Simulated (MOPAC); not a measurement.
## Grid calculation, with input and output: CH$_{3}$ClFGaO

The run: grid calculation of CH$_{3}$ClFGaO, SMILES C[O][Ga]([F])[Cl]. Method and program: PM6-D3H4, closed shell, dispersion D3H4 (MOPAC 23.2.5).

The geometry comes from this level: GFN2-xTB.

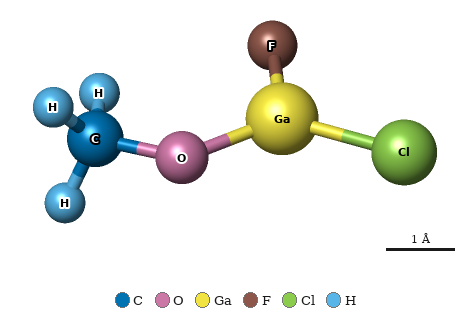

**Figure 1.** The structure as given in the input (ball-and-stick view, seen at a tilt). Sticks mark near contacts.

**Input file (input.mop)**
```
STEP2=40 GNORM=1 POINT2=3 STEP1=0.1 POINT1=5 PM6-D3H4 AUX(PRECISION=6) THREADS=1


C     0.000000  0    0.000000  0    0.000000  0   0   0   0
O     1.422958  1    0.000000  0    0.000000  0   1   0   0
Ga    1.667000 -1  127.286170  1    0.000000  0   2   1   0
F     1.770282  1  112.512400  1    0.848010  1   3   2   1
Cl    2.066107  1  123.817580  1 -179.015920  1   3   2   1
H     1.092466  1  108.258300  1  120.180000 -1   1   2   3
H     1.095634  1  109.029790  1  122.588020  1   1   6   2
H     1.092588  1  109.878920  1  119.384770  1   1   6   7
```

Hardware: 1 thread of Arm Neoverse N1, 98 GiB of memory available, shared host.

Run as:
```bash
mopac input.mop
```

**What the program printed**
```
MOPAC v23.2.5
PM6-D3H4 CALCULATION RESULTS

 *  PM6-D3H4   - CORRECT DISPERSION AND HYDROGEN BOND TERMS USING THE D3H4 METHOD
 *  STEP1      - FIRST STEP-SIZE IN GRID =   0.10
 *  STEP2      - SECOND STEP-SIZE IN GRID =  40.00
 *  POINT1     - NUMBER OF ROWS IN GRID =  5
 *  POINT2     - NUMBER OF COLUMNS IN GRID =  3
 *  THREADS=1  - MULTI-THREADING NOT USED
 *  GNORM      - EXIT WHEN GRADIENT NORM DROPS BELOW 1.000
 *  AUX        - OUTPUT AUXILIARY INFORMATION
STEP2=40 GNORM=1 POINT2=3 STEP1=0.1 POINT1=5 PM6-D3H4 AUX(PRECISION=6) THREADS=1

  ATOM    CHEMICAL      BOND LENGTH      BOND ANGLE     TWIST ANGLE
 NUMBER    SYMBOL       (ANGSTROMS)      (DEGREES)       (DEGREES)
   (I)                     NA:I           NB:NA:I       NC:NB:NA:I       NA    NB    NC
     1       C          0.00000000       0.0000000       0.0000000        0     0     0
     2       O          1.42295800  *    0.0000000       0.0000000        1     0     0
     3      Ga          1.66700000  +  127.2861700  *    0.0000000        2     1     0
     4       F          1.77028200  *  112.5124000  *    0.8480100  *     3     2     1
     5      Cl          2.06610700  *  123.8175800  * -179.0159200  *     3     2     1
     6       H          1.09246600  *  108.2583000  *  120.1800000  +     1     2     3
     7       H          1.09563400  *  109.0297900  *  122.5880200  *     1     6     2
     8       H          1.09258800  *  109.8789200  *  119.3847700  *     1     6     7

          CARTESIAN COORDINATES

    NO.       ATOM           X           Y           Z

     1         C          0.0000      0.0000      0.0000
     2         O          1.4230      0.0000      0.0000
     3        Ga          2.4328      1.3263      0.0000
     4         F          1.5424      2.8562      0.0242
     5        Cl          4.4949      1.2014     -0.0295
     6         H         -0.3423     -0.5216     -0.8968
     7         H         -0.4178      1.0128      0.0056
     8         H         -0.3421     -0.5306      0.8917

           Empirical Formula: C H3 O Ga F Cl  =     8 atoms

      MOLECULAR POINT GROUP   :   Cs

      RHF CALCULATION, NO. OF DOUBLY OCCUPIED LEVELS = 15

          DIAGONAL MATRIX USED AS START HESSIAN

 CYCLE:     1 TIME:   0.008 TIME LEFT:  2.00D  GRAD.:    38.859 HEAT: -134.0953
 CYCLE:     2 TIME:   0.004 TIME LEFT:  2.00D  GRAD.:    14.361 HEAT: -135.5299
 CYCLE:     3 TIME:   0.000 TIME LEFT:  2.00D  GRAD.:     7.632 HEAT: -135.8240
 CYCLE:     4 TIME:   0.004 TIME LEFT:  2.00D  GRAD.:     8.153 HEAT: -136.0096
 CYCLE:     5 TIME:   0.004 TIME LEFT:  2.00D  GRAD.:     7.742 HEAT: -136.1674
 CYCLE:     6 TIME:   0.004 TIME LEFT:  2.00D  GRAD.:     4.613 HEAT: -136.2515
 CYCLE:     7 TIME:   0.000 TIME LEFT:  2.00D  GRAD.:     2.336 HEAT: -136.2818
 CYCLE:     8 TIME:   0.004 TIME LEFT:  2.00D  GRAD.:     2.006 HEAT: -136.2940
 CYCLE:     9 TIME:   0.004 TIME LEFT:  2.00D  GRAD.:     1.895 HEAT: -136.3030
 CYCLE:    10 TIME:   0.004 TIME LEFT:  2.00D  GRAD.:     1.511 HEAT: -136.3118
 CYCLE:    11 TIME:   0.000 TIME LEFT:  2.00D  GRAD.:     0.977 HEAT: -136.3164

     GRADIENT =  0.97668 IS LESS THAN CUTOFF =  1.00000

 :         1.66700       120.18000          -136.316445         1   14
 RESTART FILE WRITTEN,      TIME LEFT:  2.00D  GRAD.:    15.158 HEAT: -136.0256
 RESTART FILE WRITTEN,      TIME LEFT:  2.00D  GRAD.:     5.939 HEAT: -136.4782
 RESTART FILE WRITTEN,      TIME LEFT:  2.00D  GRAD.:     2.971 HEAT: -136.5311
 RESTART FILE WRITTEN,      TIME LEFT:  2.00D  GRAD.:     1.968 HEAT: -136.5521
 RESTART FILE WRITTEN,      TIME LEFT:  2.00D  GRAD.:     1.379 HEAT: -136.5601
 RESTART FILE WRITTEN,      TIME LEFT:  2.00D  GRAD.:     0.855 HEAT: -136.5645

     GRADIENT =  0.85469 IS LESS THAN CUTOFF =  1.00000

 :         1.66700       160.18000          -136.564484         2   13
 RESTART FILE WRITTEN,      TIME LEFT:  2.00D  GRAD.:    16.137 HEAT: -135.9751
 RESTART FILE WRITTEN,      TIME LEFT:  2.00D  GRAD.:     4.843 HEAT: -136.5054
 RESTART FILE WRITTEN,      TIME LEFT:  2.00D  GRAD.:     2.638 HEAT: -136.5495
 RESTART FILE WRITTEN,      TIME LEFT:  2.00D  GRAD.:     1.309 HEAT: -136.5612
 RESTART FILE WRITTEN,      TIME LEFT:  2.00D  GRAD.:     0.549 HEAT: -136.5638

     GRADIENT =  0.54885 IS LESS THAN CUTOFF =  1.00000

 :         1.66700       200.18000          -136.563807         3   12
 RESTART FILE WRITTEN,      TIME LEFT:  2.00D  GRAD.:    11.012 HEAT: -140.9846
 RESTART FILE WRITTEN,      TIME LEFT:  2.00D  GRAD.:     6.299 HEAT: -141.1471
 RESTART FILE WRITTEN,      TIME LEFT:  2.00D  GRAD.:     5.562 HEAT: -141.2481
 RESTART FILE WRITTEN,      TIME LEFT:  2.00D  GRAD.:     3.756 HEAT: -141.2893
 RESTART FILE WRITTEN,      TIME LEFT:  2.00D  GRAD.:     1.172 HEAT: -141.3148
 RESTART FILE WRITTEN,      TIME LEFT:  2.00D  GRAD.:     0.820 HEAT: -141.3170

     GRADIENT =  0.82028 IS LESS THAN CUTOFF =  1.00000

 :         1.76700       200.18000          -141.316994         4   11
 RESTART FILE WRITTEN,      TIME LEFT:  2.00D  GRAD.:    16.864 HEAT: -140.6565
 RESTART FILE WRITTEN,      TIME LEFT:  2.00D  GRAD.:     3.114 HEAT: -141.3034
 RESTART FILE WRITTEN,      TIME LEFT:  2.00D  GRAD.:     0.945 HEAT: -141.3195

     GRADIENT =  0.94499 IS LESS THAN CUTOFF =  1.00000

 :         1.76700       160.18000          -141.319484         5   10
 RESTART FILE WRITTEN,      TIME LEFT:  2.00D  GRAD.:    16.739 HEAT: -140.1653
 RESTART FILE WRITTEN,      TIME LEFT:  2.00D  GRAD.:     4.841 HEAT: -140.8146
 RESTART FILE WRITTEN,      TIME LEFT:  2.00D  GRAD.:     1.750 HEAT: -140.8366
 RESTART FILE WRITTEN,      TIME LEFT:  2.00D  GRAD.:     0.561 HEAT: -140.8512

     GRADIENT =  0.56103 IS LESS THAN CUTOFF =  1.00000

 :         1.76700       120.18000          -140.851142         6    9
 RESTART FILE WRITTEN,      TIME LEFT:  2.00D  GRAD.:     9.444 HEAT: -138.5018
 RESTART FILE WRITTEN,      TIME LEFT:  2.00D  GRAD.:     1.979 HEAT: -138.6662
 RESTART FILE WRITTEN,      TIME LEFT:  2.00D  GRAD.:     0.974 HEAT: -138.6767

     GRADIENT =  0.97435 IS LESS THAN CUTOFF =  1.00000

 :         1.86700       120.18000          -138.676690         7    8
 RESTART FILE WRITTEN,      TIME LEFT:  2.00D  GRAD.:    17.263 HEAT: -138.6090
 RESTART FILE WRITTEN,      TIME LEFT:  2.00D  GRAD.:     3.070 HEAT: -139.3603
 RESTART FILE WRITTEN,      TIME LEFT:  2.00D  GRAD.:     0.988 HEAT: -139.3730

     GRADIENT =  0.98775 IS LESS THAN CUTOFF =  1.00000

 :         1.86700       160.18000          -139.373002         8    7
 RESTART FILE WRITTEN,      TIME LEFT:  2.00D  GRAD.:    17.386 HEAT: -138.6721
 RESTART FILE WRITTEN,      TIME LEFT:  2.00D  GRAD.:     3.178 HEAT: -139.3538
 RESTART FILE WRITTEN,      TIME LEFT:  2.00D  GRAD.:     0.806 HEAT: -139.3679

     GRADIENT =  0.80560 IS LESS THAN CUTOFF =  1.00000

 :         1.86700       200.18000          -139.367934         9    6
 RESTART FILE WRITTEN,      TIME LEFT:  2.00D  GRAD.:     8.718 HEAT: -132.7293
 RESTART FILE WRITTEN,      TIME LEFT:  2.00D  GRAD.:     2.167 HEAT: -132.8500
 RESTART FILE WRITTEN,      TIME LEFT:  2.00D  GRAD.:     1.149 HEAT: -132.8596
 RESTART FILE WRITTEN,      TIME LEFT:  2.00D  GRAD.:     0.895 HEAT: -132.8591

     GRADIENT =  0.89548 IS LESS THAN CUTOFF =  1.00000

 :         1.96700       200.18000          -132.859042        10    5
 RESTART FILE WRITTEN,      TIME LEFT:  2.00D  GRAD.:    16.717 HEAT: -132.1949
 RESTART FILE WRITTEN,      TIME LEFT:  2.00D  GRAD.:     3.006 HEAT: -132.8520
 RESTART FILE WRITTEN,      TIME LEFT:  2.00D  GRAD.:     0.871 HEAT: -132.8694

     GRADIENT =  0.87084 IS LESS THAN CUTOFF =  1.00000

 :         1.96700       160.18000          -132.869396        11    4
 RESTART FILE WRITTEN,      TIME LEFT:  2.00D  GRAD.:    18.725 HEAT: -131.1196
 RESTART FILE WRITTEN,      TIME LEFT:  2.00D  GRAD.:     3.844 HEAT: -131.9370
 RESTART FILE WRITTEN,      TIME LEFT:  2.00D  GRAD.:     1.071 HEAT: -131.9598
 RESTART FILE WRITTEN,      TIME LEFT:  2.00D  GRAD.:     0.679 HEAT: -131.9622

     GRADIENT =  0.67925 IS LESS THAN CUTOFF =  1.00000

 :         1.96700       120.18000          -131.962201        12    3
 RESTART FILE WRITTEN,      TIME LEFT:  2.00D  GRAD.:     7.507 HEAT: -122.3092
 RESTART FILE WRITTEN,      TIME LEFT:  2.00D  GRAD.:     3.470 HEAT: -122.3571
 RESTART FILE WRITTEN,      TIME LEFT:  2.00D  GRAD.:     1.899 HEAT: -122.3736
 RESTART FILE WRITTEN,      TIME LEFT:  2.00D  GRAD.:     0.518 HEAT: -122.3775

     GRADIENT =  0.51782 IS LESS THAN CUTOFF =  1.00000

 :         2.06700       120.18000          -122.377525        13    2
 RESTART FILE WRITTEN,      TIME LEFT:  2.00D  GRAD.:    17.792 HEAT: -122.6240
 RESTART FILE WRITTEN,      TIME LEFT:  2.00D  GRAD.:     4.614 HEAT: -123.4523
 RESTART FILE WRITTEN,      TIME LEFT:  2.00D  GRAD.:     1.944 HEAT: -123.4720
 RESTART FILE WRITTEN,      TIME LEFT:  2.00D  GRAD.:     1.571 HEAT: -123.4759
 RESTART FILE WRITTEN,      TIME LEFT:  2.00D  GRAD.:     0.908 HEAT: -123.4785

     GRADIENT =  0.90785 IS LESS THAN CUTOFF =  1.00000

 :         2.06700       160.18000          -123.478539        14    1
 RESTART FILE WRITTEN,      TIME LEFT:  2.00D  GRAD.:    16.460 HEAT: -122.8338
 RESTART FILE WRITTEN,      TIME LEFT:  2.00D  GRAD.:     3.138 HEAT: -123.4437
 RESTART FILE WRITTEN,      TIME LEFT:  2.00D  GRAD.:     0.975 HEAT: -123.4635

     GRADIENT =  0.97503 IS LESS THAN CUTOFF =  1.00000

 :         2.06700       200.18000          -123.463607        15    0

       FIRST VARIABLE   SECOND VARIABLE FUNCTION
 :         1.66700       120.18000     -136.316445
 STEP2=40 GNORM=1 POINT2=3 STEP1=0.1 POINT1=5 PM6-D3H4 AUX(PRECISION=6) THREADS=1

  C     0.00000000 +0    0.0000000 +0    0.0000000 +0     0     0     0
  O     1.43884595 +1    0.0000000 +0    0.0000000 +0     1     0     0
 Ga     1.66700000 -1  127.0680988 +1    0.0000000 +0     2     1     0
  F     1.74036830 +1  119.1360276 +1    0.3995786 +1     3     2     1
 Cl     2.08524347 +1  118.6425244 +1 -179.6019991 +1     3     2     1
  H     1.11641889 +1  103.9524337 +1  120.1800000 -1     1     2     3
  H     1.11098559 +1  111.6759928 +1  123.3157017 +1     1     6     2
  H     1.11729526 +1  111.5620829 +1  125.7683995 +1     1     6     7

       FIRST VARIABLE   SECOND VARIABLE FUNCTION
 :         1.66700       160.18000     -136.564484
 STEP2=40 GNORM=1 POINT2=3 STEP1=0.1 POINT1=5 PM6-D3H4 AUX(PRECISION=6) THREADS=1

  C     0.00000000 +0    0.0000000 +0    0.0000000 +0     0     0     0
  O     1.43777349 +1    0.0000000 +0    0.0000000 +0     1     0     0
 Ga     1.66700000 -1  126.2899759 +1    0.0000000 +0     2     1     0
  F     1.74069553 +1  119.2868411 +1   -0.2059362 +1     3     2     1
 Cl     2.08643607 +1  118.7056855 +1 -179.6862386 +1     3     2     1
  H     1.12040166 +1  101.0753397 +1  160.1800000 -1     1     2     3
  H     1.11136765 +1  111.1271398 +1  119.5236242 +1     1     6     2
  H     1.11338006 +1  111.1035458 +1  125.9642642 +1     1     6     7

       FIRST VARIABLE   SECOND VARIABLE FUNCTION
 :         1.66700       200.18000     -136.563807
 STEP2=40 GNORM=1 POINT2=3 STEP1=0.1 POINT1=5 PM6-D3H4 AUX(PRECISION=6) THREADS=1

  C     0.00000000 +0    0.0000000 +0    0.0000000 +0     0     0     0
  O     1.43828819 +1    0.0000000 +0    0.0000000 +0     1     0     0
 Ga     1.66700000 -1  126.1009055 +1    0.0000000 +0     2     1     0
  F     1.74055647 +1  119.1919090 +1    0.2466009 +1     3     2     1
 Cl     2.08658186 +1  118.8530654 +1  179.9931513 +1     3     2     1
  H     1.12000459 +1  101.1641699 +1 -159.8200000 -1     1     2     3
  H     1.11344289 +1  111.5798205 +1  114.6261598 +1     1     6     2
  H     1.11152646 +1  110.9219246 +1  125.9554994 +1     1     6     7

       FIRST VARIABLE   SECOND VARIABLE FUNCTION
 :         1.76700       120.18000     -140.851142
 STEP2=40 GNORM=1 POINT2=3 STEP1=0.1 POINT1=5 PM6-D3H4 AUX(PRECISION=6) THREADS=1

  C     0.00000000 +0    0.0000000 +0    0.0000000 +0     0     0     0
  O     1.43637890 +1    0.0000000 +0    0.0000000 +0     1     0     0
 Ga     1.76700000 -1  122.5312155 +1    0.0000000 +0     2     1     0
  F     1.73942626 +1  118.7241973 +1    0.6734789 +1     3     2     1
 Cl     2.08481705 +1  119.0625496 +1 -179.6640079 +1     3     2     1
  H     1.11676728 +1  103.8721282 +1  120.1800000 -1     1     2     3
  H     1.10913515 +1  111.1862286 +1  124.5034090 +1     1     6     2
  H     1.11730299 +1  111.5066845 +1  124.5653614 +1     1     6     7

       FIRST VARIABLE   SECOND VARIABLE FUNCTION
 :         1.76700       160.18000     -141.319484
 STEP2=40 GNORM=1 POINT2=3 STEP1=0.1 POINT1=5 PM6-D3H4 AUX(PRECISION=6) THREADS=1

  C     0.00000000 +0    0.0000000 +0    0.0000000 +0     0     0     0
  O     1.43638285 +1    0.0000000 +0    0.0000000 +0     1     0     0
 Ga     1.76700000 -1  121.6638010 +1    0.0000000 +0     2     1     0
  F     1.73926986 +1  118.0912381 +1   -0.0334950 +1     3     2     1
 Cl     2.08426803 +1  119.3170415 +1 -179.9596001 +1     3     2     1
  H     1.11979375 +1  100.6046014 +1  160.1800000 -1     1     2     3
  H     1.11074799 +1  110.5547861 +1  119.7856608 +1     1     6     2
  H     1.11289319 +1  111.4282267 +1  125.4460275 +1     1     6     7

       FIRST VARIABLE   SECOND VARIABLE FUNCTION
 :         1.76700       200.18000     -141.316994
 STEP2=40 GNORM=1 POINT2=3 STEP1=0.1 POINT1=5 PM6-D3H4 AUX(PRECISION=6) THREADS=1

  C     0.00000000 +0    0.0000000 +0    0.0000000 +0     0     0     0
  O     1.43649177 +1    0.0000000 +0    0.0000000 +0     1     0     0
 Ga     1.76700000 -1  121.5014532 +1    0.0000000 +0     2     1     0
  F     1.73915563 +1  118.2885443 +1    0.4618069 +1     3     2     1
 Cl     2.08447980 +1  119.5718315 +1  179.7794193 +1     3     2     1
  H     1.11964161 +1  100.7035926 +1 -159.8200000 -1     1     2     3
  H     1.11370195 +1  111.3969026 +1  114.8378612 +1     1     6     2
  H     1.11125331 +1  110.7728812 +1  125.2861773 +1     1     6     7

       FIRST VARIABLE   SECOND VARIABLE FUNCTION
 :         1.86700       120.18000     -138.676690
 STEP2=40 GNORM=1 POINT2=3 STEP1=0.1 POINT1=5 PM6-D3H4 AUX(PRECISION=6) THREADS=1

  C     0.00000000 +0    0.0000000 +0    0.0000000 +0     0     0     0
  O     1.43185934 +1    0.0000000 +0    0.0000000 +0     1     0     0
 Ga     1.86700000 -1  119.9205189 +1    0.0000000 +0     2     1     0
  F     1.73767845 +1  118.1948818 +1    0.4449743 +1     3     2     1
 Cl     2.08255989 +1  119.0204449 +1 -179.7545458 +1     3     2     1
  H     1.11672993 +1  103.9600399 +1  120.1800000 -1     1     2     3
  H     1.10871251 +1  110.9293841 +1  124.9746254 +1     1     6     2
  H     1.11765810 +1  111.5707716 +1  123.8603326 +1     1     6     7

       FIRST VARIABLE   SECOND VARIABLE FUNCTION
 :         1.86700       160.18000     -139.373002
 STEP2=40 GNORM=1 POINT2=3 STEP1=0.1 POINT1=5 PM6-D3H4 AUX(PRECISION=6) THREADS=1

  C     0.00000000 +0    0.0000000 +0    0.0000000 +0     0     0     0
  O     1.43209923 +1    0.0000000 +0    0.0000000 +0     1     0     0
 Ga     1.86700000 -1  118.5626184 +1    0.0000000 +0     2     1     0
  F     1.73719965 +1  117.7434123 +1   -0.4706670 +1     3     2     1
 Cl     2.08221208 +1  119.6441295 +1 -179.8757408 +1     3     2     1
  H     1.12133948 +1  100.6695737 +1  160.1800000 -1     1     2     3
  H     1.10988786 +1  110.2328253 +1  120.1231903 +1     1     6     2
  H     1.11318588 +1  110.9701798 +1  124.8465314 +1     1     6     7

       FIRST VARIABLE   SECOND VARIABLE FUNCTION
 :         1.86700       200.18000     -139.367934
 STEP2=40 GNORM=1 POINT2=3 STEP1=0.1 POINT1=5 PM6-D3H4 AUX(PRECISION=6) THREADS=1

  C     0.00000000 +0    0.0000000 +0    0.0000000 +0     0     0     0
  O     1.43124470 +1    0.0000000 +0    0.0000000 +0     1     0     0
 Ga     1.86700000 -1  118.5850933 +1    0.0000000 +0     2     1     0
  F     1.73754287 +1  117.7216948 +1    0.6725365 +1     3     2     1
 Cl     2.08270027 +1  120.0792693 +1  179.7158378 +1     3     2     1
  H     1.12025836 +1  100.6190981 +1 -159.8200000 -1     1     2     3
  H     1.11275738 +1  111.2284650 +1  115.2156886 +1     1     6     2
  H     1.11058389 +1  110.0173661 +1  124.8685342 +1     1     6     7

       FIRST VARIABLE   SECOND VARIABLE FUNCTION
 :         1.96700       120.18000     -131.962201
 STEP2=40 GNORM=1 POINT2=3 STEP1=0.1 POINT1=5 PM6-D3H4 AUX(PRECISION=6) THREADS=1

  C     0.00000000 +0    0.0000000 +0    0.0000000 +0     0     0     0
  O     1.42810256 +1    0.0000000 +0    0.0000000 +0     1     0     0
 Ga     1.96700000 -1  117.2841571 +1    0.0000000 +0     2     1     0
  F     1.73635588 +1  117.1098675 +1    0.4486422 +1     3     2     1
 Cl     2.08049210 +1  120.2488429 +1 -179.6457012 +1     3     2     1
  H     1.11727641 +1  104.3111345 +1  120.1800000 -1     1     2     3
  H     1.10741798 +1  110.6308649 +1  125.3963672 +1     1     6     2
  H     1.11754332 +1  111.2065908 +1  123.2027316 +1     1     6     7

       FIRST VARIABLE   SECOND VARIABLE FUNCTION
 :         1.96700       160.18000     -132.869396
 STEP2=40 GNORM=1 POINT2=3 STEP1=0.1 POINT1=5 PM6-D3H4 AUX(PRECISION=6) THREADS=1

  C     0.00000000 +0    0.0000000 +0    0.0000000 +0     0     0     0
  O     1.42572738 +1    0.0000000 +0    0.0000000 +0     1     0     0
 Ga     1.96700000 -1  116.4111134 +1    0.0000000 +0     2     1     0
  F     1.73615173 +1  116.6568409 +1   -0.6727272 +1     3     2     1
 Cl     2.08046857 +1  120.0102992 +1 -179.8716664 +1     3     2     1
  H     1.12160933 +1  100.6225935 +1  160.1800000 -1     1     2     3
  H     1.10988781 +1  109.7445071 +1  120.0124863 +1     1     6     2
  H     1.11295778 +1  111.0836771 +1  124.4932634 +1     1     6     7

       FIRST VARIABLE   SECOND VARIABLE FUNCTION
 :         1.96700       200.18000     -132.859042
 STEP2=40 GNORM=1 POINT2=3 STEP1=0.1 POINT1=5 PM6-D3H4 AUX(PRECISION=6) THREADS=1

  C     0.00000000 +0    0.0000000 +0    0.0000000 +0     0     0     0
  O     1.42651381 +1    0.0000000 +0    0.0000000 +0     1     0     0
 Ga     1.96700000 -1  115.8447401 +1    0.0000000 +0     2     1     0
  F     1.73608007 +1  116.8667133 +1    0.9314885 +1     3     2     1
 Cl     2.08076670 +1  120.6007890 +1  179.7854363 +1     3     2     1
  H     1.12196395 +1  100.8459082 +1 -159.8200000 -1     1     2     3
  H     1.11239510 +1  111.0855710 +1  115.6509430 +1     1     6     2
  H     1.10955618 +1  109.4530972 +1  124.3289229 +1     1     6     7

       FIRST VARIABLE   SECOND VARIABLE FUNCTION
 :         2.06700       120.18000     -122.377525
 STEP2=40 GNORM=1 POINT2=3 STEP1=0.1 POINT1=5 PM6-D3H4 AUX(PRECISION=6) THREADS=1

  C     0.00000000 +0    0.0000000 +0    0.0000000 +0     0     0     0
  O     1.42208098 +1    0.0000000 +0    0.0000000 +0     1     0     0
 Ga     2.06700000 -1  116.0841447 +1    0.0000000 +0     2     1     0
  F     1.73482883 +1  116.6438405 +1    0.2698787 +1     3     2     1
 Cl     2.07881479 +1  119.6946849 +1 -179.7277215 +1     3     2     1
  H     1.11734261 +1  104.5595821 +1  120.1800000 -1     1     2     3
  H     1.10732701 +1  110.3496340 +1  125.4106433 +1     1     6     2
  H     1.11811162 +1  111.1811852 +1  122.7081703 +1     1     6     7

       FIRST VARIABLE   SECOND VARIABLE FUNCTION
 :         2.06700       160.18000     -123.478539
 STEP2=40 GNORM=1 POINT2=3 STEP1=0.1 POINT1=5 PM6-D3H4 AUX(PRECISION=6) THREADS=1

  C     0.00000000 +0    0.0000000 +0    0.0000000 +0     0     0     0
  O     1.41974280 +1    0.0000000 +0    0.0000000 +0     1     0     0
 Ga     2.06700000 -1  114.4827404 +1    0.0000000 +0     2     1     0
  F     1.73505965 +1  116.0424500 +1   -1.0456369 +1     3     2     1
 Cl     2.07910496 +1  119.9210246 +1 -179.9345326 +1     3     2     1
  H     1.12297116 +1  100.8604083 +1  160.1800000 -1     1     2     3
  H     1.10976181 +1  109.2253328 +1  119.8009978 +1     1     6     2
  H     1.11172838 +1  111.1830284 +1  124.2619940 +1     1     6     7

       FIRST VARIABLE   SECOND VARIABLE FUNCTION
 :         2.06700       200.18000     -123.463607
 STEP2=40 GNORM=1 POINT2=3 STEP1=0.1 POINT1=5 PM6-D3H4 AUX(PRECISION=6) THREADS=1

  C     0.00000000 +0    0.0000000 +0    0.0000000 +0     0     0     0
  O     1.41997260 +1    0.0000000 +0    0.0000000 +0     1     0     0
 Ga     2.06700000 -1  114.4860137 +1    0.0000000 +0     2     1     0
  F     1.73487874 +1  116.6138194 +1    0.6996093 +1     3     2     1
 Cl     2.07924346 +1  120.1226356 +1  179.6522858 +1     3     2     1
  H     1.12310536 +1  100.9537718 +1 -159.8200000 -1     1     2     3
  H     1.11213080 +1  110.8982020 +1  115.8582863 +1     1     6     2
  H     1.10922768 +1  109.2826767 +1  124.0834457 +1     1     6     7

          HORIZONTAL: VARYING SECOND PARAMETER,
          VERTICAL:   VARYING FIRST PARAMETER

          WHOLE OF GRID, SUITABLE FOR PLOTTING

           120.180  160.180  200.180
    1.667 -136.316 -136.564 -136.564
    1.767 -140.851 -141.319 -141.317
    1.867 -138.677 -139.373 -139.368
    1.967 -131.962 -132.869 -132.859
    2.067 -122.378 -123.479 -123.464

 *                    *
 * JOB ENDED NORMALLY *
 *                    *

 TOTAL JOB TIME:             0.26 SECONDS

 == MOPAC DONE ==
```

**Key numbers**

| quantity | value |
| --- | --- |
| outcome | converged |
| basis functions | 28 |
| peak memory | 0.12 GiB |

**Remarks**

MOPAC's energies along a path are heats of formation.
